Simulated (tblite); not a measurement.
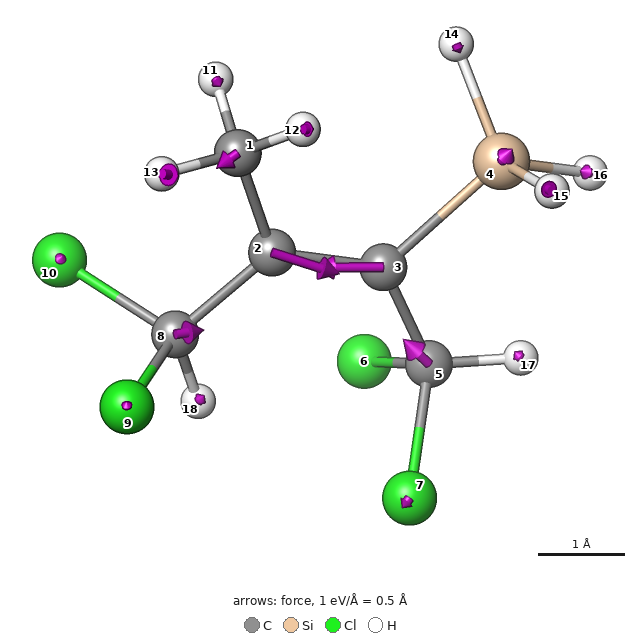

Starting geometry of C$_{5}$H$_{8}$Cl$_{4}$Si with the computed forces as purple arrows. Style: ball-and-stick. Shown at a tilt.

These are results of GFN2-xTB geometry optimisation, gas phase (tblite 0.8.0), not measurements. 

Q: What follows when this structure is relaxed?

A: It isn't relaxed: the largest force vector, on C2, is 1.76 eV/Å. The final displacements have little in common with the starting forces (cosine between the two patterns 0.20). The largest move after the best rigid fit is that of H15, 0.45 Å. By element the largest moves are H 0.45 Å, Cl 0.16 Å, C 0.10 Å, Si 0.07 Å. Some distances before and after: C2–C3 1.389 → 1.340 Å, C3–C5 1.522 → 1.488 Å, Si4–H15 1.490 → 1.463 Å, C2–C8 1.522 → 1.498 Å. Among the angles between lasting bonds that change: Si4–C3–C5 110.0° → 115.5°, H12–C1–H13 104.7° → 109.1°, C2–C3–C5 127.2° → 123.3°. Over 75 geometry steps the energy falls by 0.224 eV.

The GFN2-xTB geometry optimisation behind this (18 atoms in its input) took 1.9 s of wall time on one thread of Arm Neoverse N1, with a peak memory of 0.18 GiB. The host was shared, so the time is rough.
